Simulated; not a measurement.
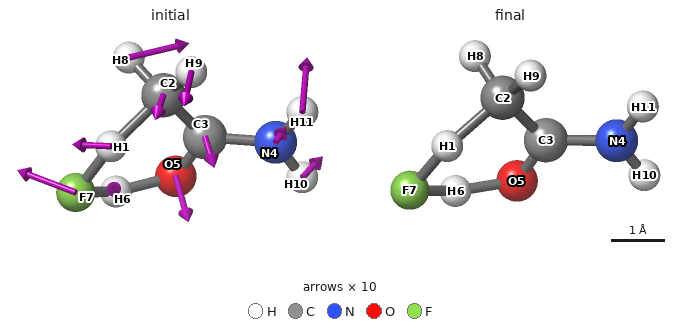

The structure of C2H6FNO before (left) and after (right) a constrained relaxation, at one scale. The purple arrows give the displacements, 10 times their true length.

Style: ball-and-stick. Shown from a free direction.

The reaction that was planned forms O5–H6, H1–F7 and breaks H1–C2, H6–F7 (atoms numbered from 1 in input order).

The calculation used an electronic-structure code, RKS PBE0-D4/def2-SVP.

Input file:
```yaml
crystal:
  periodic: [false, false, false]
  atoms:
    - {symbol: H, position_ang: [0.295700, 0.131600, 1.567000]}
    - {symbol: C, position_ang: [0.595500, -0.695600, 0.490000]}
    - {symbol: C, position_ang: [-0.052500, 0.123200, -0.484900]}
    - {symbol: N, position_ang: [-0.865100, -0.401900, -1.415200]}
    - {symbol: O, position_ang: [0.022300, 1.399800, -0.427900]}
    - {symbol: H, position_ang: [0.179700, 1.635400, 0.814100]}
    - {symbol: F, position_ang: [0.184100, 1.274400, 1.961700]}
    - {symbol: H, position_ang: [1.666800, -0.548500, 0.551600]}
    - {symbol: H, position_ang: [0.322000, -1.740300, 0.487300]}
    - {symbol: H, position_ang: [-1.397100, 0.216200, -2.005400]}
    - {symbol: H, position_ang: [-0.951400, -1.394300, -1.538300]}
basis:
  gaussian: {orbitals: def2-SVP}
hamiltonian: {xc: pbe0, dispersion: d4}
relax: {f_tol: 0.08, max_steps: 120, escape_saddle: false, constraints: [{distance: [4, 5]}, {distance: [0, 6]}, {distance: [0, 1]}, {distance: [5, 6]}]}
```

### What changed between the two?

The optimiser took 6 steps. The atom that moves furthest after the best rigid fit is H11 (0.13 Å). Largest moves by element: H 0.13 Å, F 0.13 Å, O 0.11 Å, C 0.07 Å, N 0.05 Å. Some distances before and after: C2–C3 1.429 → 1.457 Å, C2–H8 1.083 → 1.101 Å, C3–O5 1.280 → 1.271 Å, C3–N4 1.342 → 1.336 Å. Among the angles between lasting bonds that change: C3–C2–H8 114.2° → 109.8°, H1–C2–H8 95.1° → 98.7°, H1–C2–H9 121.5° → 123.6°. The run took roughly 29 core-seconds on a shared host.
